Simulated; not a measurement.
**Run report: FeF3, single-point calculation (part 1 of 2)**

The run: single-point calculation of FeF3 (Pm-3m, 8 atoms in the cell). Method and program: DFT, PBE, plane waves, PAW, Ueff = 4 eV on Fe d, spin-polarised.

The structure was built on a prototype by a generator; it need not be a known phase. Figures and captions count atoms from 1; the log counts them from 0 in places.

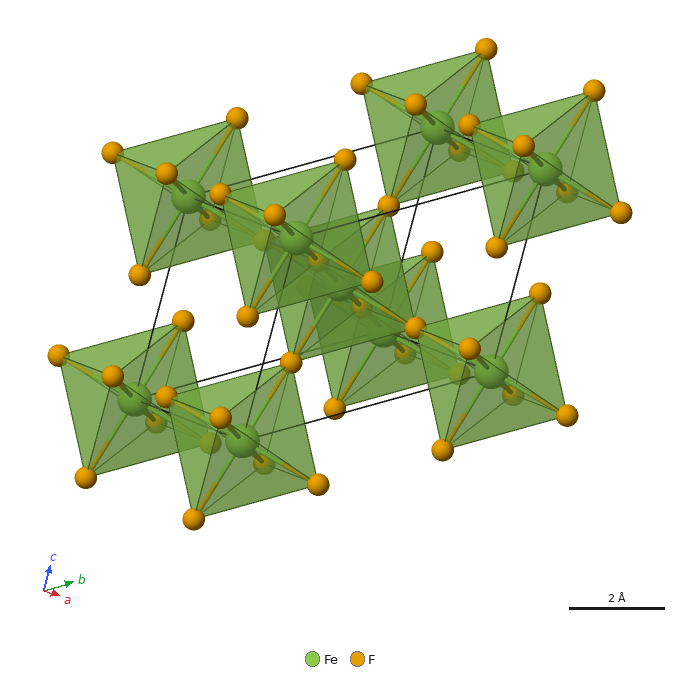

*The structure as given in the input (polyhedral view of the reduced cell, seen slightly off an axis; polyhedra are completed across the faces of the cell). An atom can appear more than once, as a periodic image.*

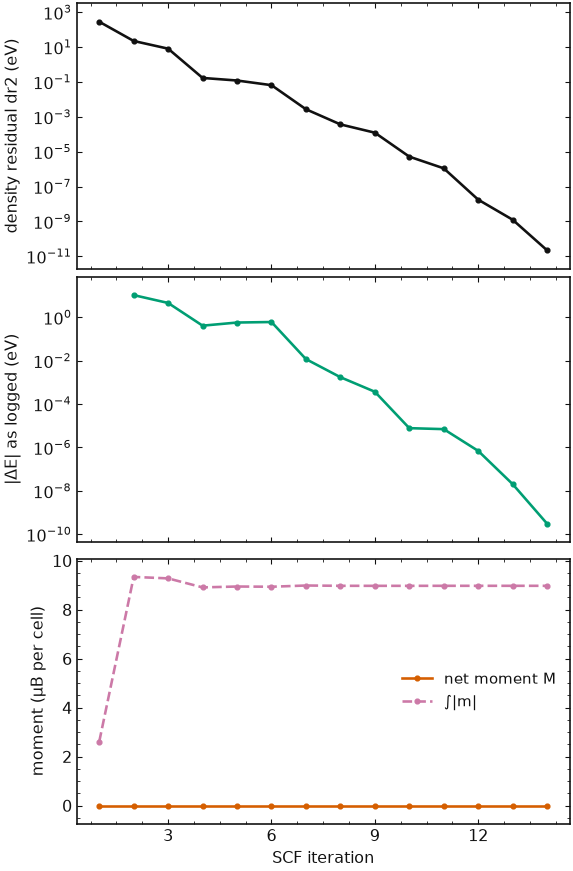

*Convergence of the self-consistent field: density residual dr2, size of the energy change and magnetic moment against the SCF iteration.*

The residual falls at every step. The net moment stays at 0.0 μB per cell.

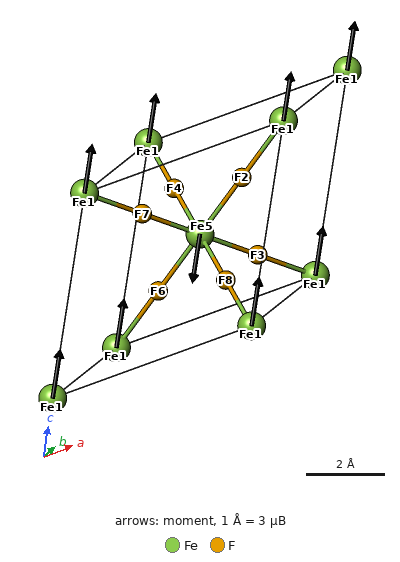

*Magnetic moments of the sites as black arrows (ball-and-stick view of the reduced cell, seen slightly off an axis; atoms are numbered from 1 in the order of the input); small moments hardly show. The run is collinear, so the axis drawn is arbitrary.*

Site moments: Fe5 (−4.01 μB); Fe1 (4.01 μB). They are counted near the atoms and needn't add up to the moment of the cell.

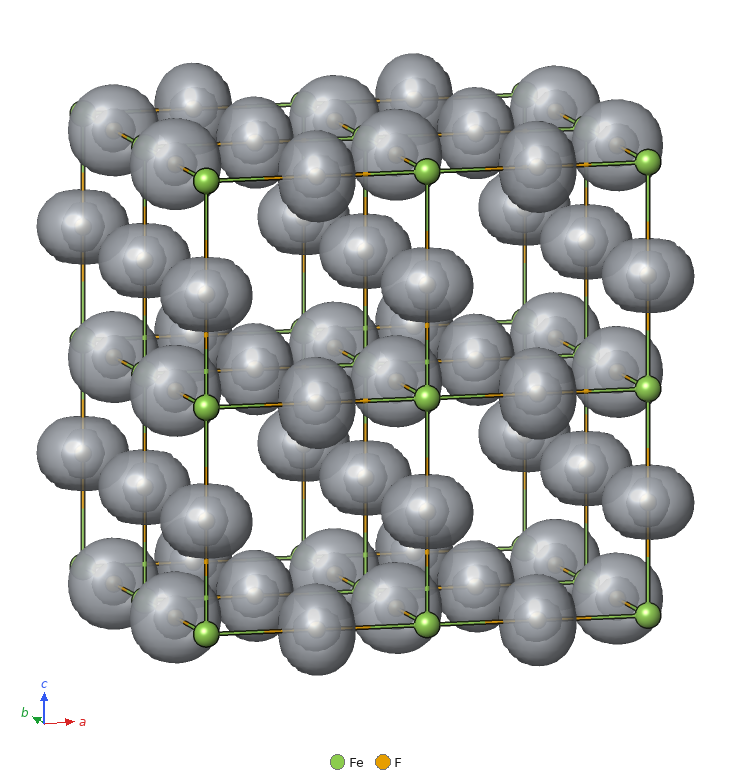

*Isosurface of the electron localisation function at 0.75 (grey), seen slightly off an axis. Only the valence region is drawn (cores and ρ < 0.01 e/Å³ removed). Sticks mark near contacts. The outline is the cell set on symmetry axes of the magnetic structure.*

Values along the shortest contacts: Fe–F (1.95 Å): the ELF is about 0.15 at the midpoint. The fields are those of the smooth PAW valence density.

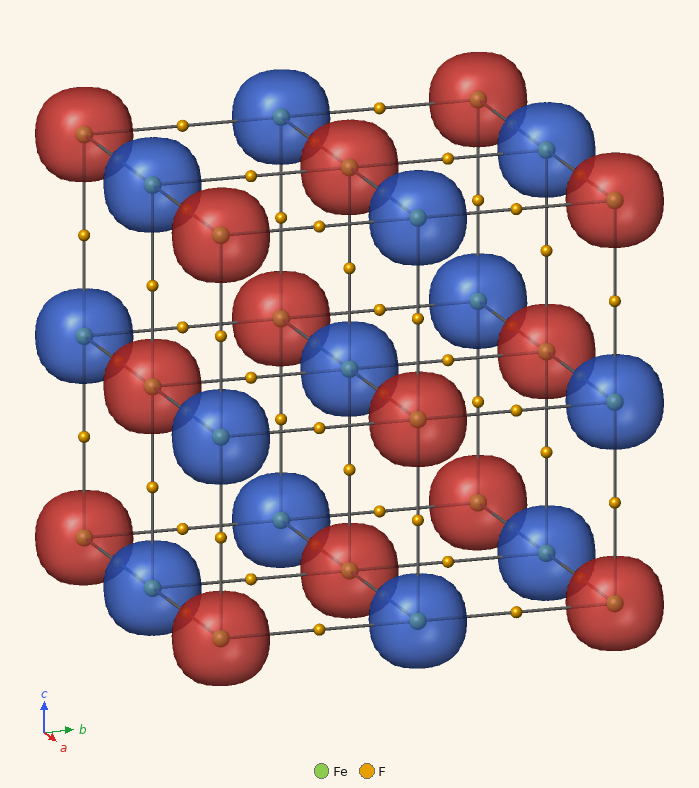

*Isosurfaces of the spin density at +0.15 (red) and −0.15 e/Å³ (blue), seen slightly off an axis. Sticks mark near contacts. The outline is the cell set on symmetry axes of the magnetic structure.*

The cell of the calculation (8 atoms) carries 0.0 μB net.

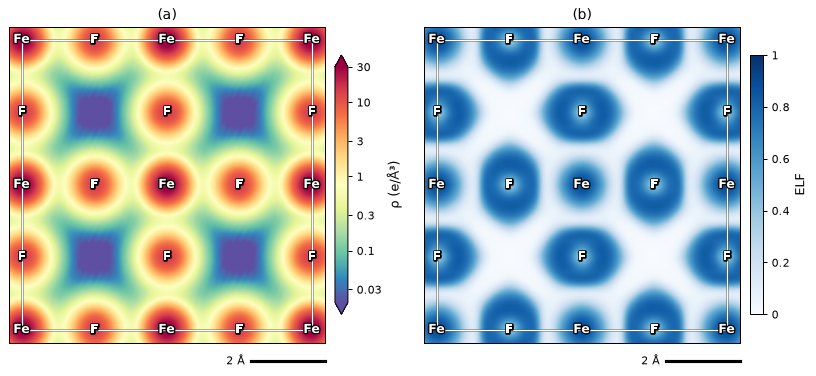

*(a) valence charge density (pseudo); (b) electron localisation function on the (010) plane of the conventional cell of the magnetic structure.*

Fe–F (1.95 Å): ρ at the midpoint is about 0.59 e/Å³; the ELF is about 0.15 at the midpoint. Away from the nuclei the density in this plane falls to 0.008 e/Å³ at its lowest. The strong features right at Fe lie inside the PAW spheres (semicore, d or f shells) and say nothing about bonding.

The input and output of the run follow.

## Input file
```yaml
crystal:
  lattice:
    - [3.9054059157, 0.0, 3.9054059157]
    - [0.0, 3.9054059157, 3.9054059157]
    - [0.0, 0.0, 7.8108118314]
  atoms:
    - { symbol: Fe, position: [0.0, 0.0, 0.0], spin: 5.0 }
    - { symbol: F, position: [0.5, 0.0, 0.75] }
    - { symbol: F, position: [0.0, 0.0, 0.25] }
    - { symbol: F, position: [0.0, 0.5, 0.75] }
    - { symbol: Fe, position: [0.0, 0.0, 0.5], spin: -5.0 }
    - { symbol: F, position: [0.5, 0.0, 0.25] }
    - { symbol: F, position: [0.0, 0.0, 0.75] }
    - { symbol: F, position: [0.0, 0.5, 0.25] }
basis:
  ecutwfc: 420
  ecutrho_ratio: 4
kpoints:
  mp_grid: { grid: [6, 6, 3] }
hamiltonian:
  xc: pbe
  hubbard: { sites: [{ species: Fe, l: d, u_eff: 4.0 }] }
scf:
  occupations: { method: tetrahedron }
  eigensolver: { kind: davidson }
output:
  forces: true
  stress: true
  write_density: true
  write_potential: true
  elf: true
  volumetric_format: npy
magnetization:
  spin_polarized: true
accuracy: high
```

Launched with:
```bash
dft run input.yaml --threads 2 --pin off --max-ram 2662MiB --backend cpu --events-out ev --progress --plain --runs-dir out
```

## Output
```
Warning: output.forces, output.stress, relax.cell or npt_langevin: where a Kohn–Sham band that disperses or a degenerate level is filled in part under the method tetrahedron, the forces or the stress that this run publishes need not agree with its energy (scf.occupations.method in the input reference, under Limitations); prefer a smearing scheme for the forces or the stress
Fe: projections on atomic orbitals take those of the free atom [Ne] 3s2 3p6 3d6 4s2, of charge +0.00 (hamiltonian.pseudopotentials.projection_atoms); the dataset's partial waves leave at most 1.1e-6 of an orbital's norm unspanned inside its sphere
F: projections on atomic orbitals take those of the free atom [He] 2s2 2p5, of charge +0.00 (hamiltonian.pseudopotentials.projection_atoms); the dataset's partial waves leave at most 1.6e-8 of an orbital's norm unspanned inside its sphere
band count auto-derived: 52 (N_el = 74.0; filled up to band 37; 51 by the electrons, moments and atoms)
Engine: dft, aarch64-unknown-linux-gnu
Pseudopotentials: kind: paw
Pseudopotential: Fe, paw, valence charge 16, recommended cutoff 420 eV (normal), Fe.paw
Pseudopotential: F, paw, valence charge 7, recommended cutoff 420 eV (normal), F.paw
Functional definition: PBE
  parameter kappa = 0.804
  parameter beta = 0.06672455060314922
  exchange = pbe_x(kappa = kappa, mu = beta*pi^2/3)
  correlation = pbe_c(beta = beta)
davidson cushion auto → on  (no smearing: the cushion is to keep the highest requested band from converging to the state above it; the Hubbard manifold alone would not arm it, block headroom 15 ≥ Hubbard manifold empty extent 4; pin scf.eigensolver.cushion to override)
Crystal: 8 atoms, lattice volume = 119.132 Å³
Basis set: ecut = 420 eV, 2277 PW (Γ), exchange–correlation on 90×90×128 points (8 copies of the dense FFT grid, shifted against one another)
Bands: 52, of which v1, the nominal top of the filled ones, is band 37 counted from 1 (36 counted from 0)
Symmetry: 48 space group operations
Space group: Fm-3m (ITA 225), of the structure as read, at distance tolerance 4.9e-5 Å
Magnetic group: BNS 225.121 (UNI 1623), of the structure as read, at distance tolerance 4.9e-5 Å
k-points: 10 of 108
Non-local potential: Fe, projectors of the file, l = 0: 3, l = 1: 2, l = 2: 3, l = 3: 1
Non-local potential: F, projectors of the file, l = 0: 2, l = 1: 2, l = 2: 1
PAW form: soft (Blöchl's): semilocal exchange-correlation on the pseudo side does not see the compensation charge
PAW one-centre angular grid: Fe, 590 points (default); XC on 64 Gauss nodes
PAW one-centre angular grid: F, 110 points (default); XC on 64 Gauss nodes
Initial density: superposition of atomic densities (chi_scale 0.1, normalization cell, long waves kept (reshape's long-wave potential 0.06 eV rms))
Starting moments: Σ|m| = 10 μB on 2 of 8 sites
Starting magnetic order: antiferromagnet; a translation exchanges its spin sublattices: spin-degenerate at every k-point
Initial wavefunctions: pseudopotential atomic-orbital guess
Functional: x = pbe(κ = 0.804, μ = 0.2195149727645171), c = pbe(β = 0.06672455060314922)
```

Time and hardware: the run behind this (8 atoms in its input) needed 4.8 s (wall time) on 2 threads of Arm Neoverse V2, with a peak memory of 0.55 GiB. The host was shared with other jobs. The program was a development build.
